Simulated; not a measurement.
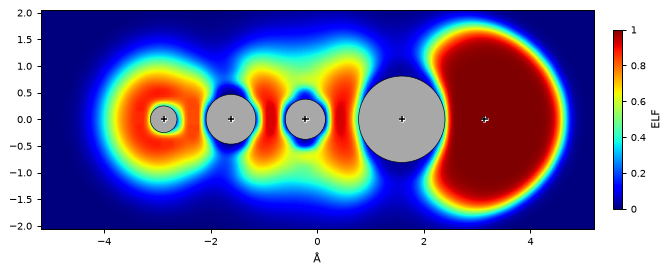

The electron localisation function on a plane through atoms (crosses mark nuclei in the plane; grey discs cover the cores).

The calculation used isolated molecule in a Gaussian basis; Kohn-Sham density functional theory, functional PBE0.

Candidates:
A. CHAlBF (charge +1, doublet)
B. GaH7OSi2
C. CH6AlBGe

Which candidate gave the map?

Answer. Candidate A: CHAlBF on a plane that holds the molecular axis, which holds C, Al, B, F and H. B–F (1.26 Å): the ELF peaks at about 0.85 between the atoms; a short, strongly polar bond. C–B (1.40 Å): the ELF peaks at about 0.90 between the atoms: a covalent bond.

Run times: 3 timed runs behind this (inputs of 5 to 11 atoms) took 4.8 to 10 s of wall time each, on 1 to 2 threads of Intel Xeon 6975P-C (Granite Rapids). The hosts were shared, and the program was a development build.
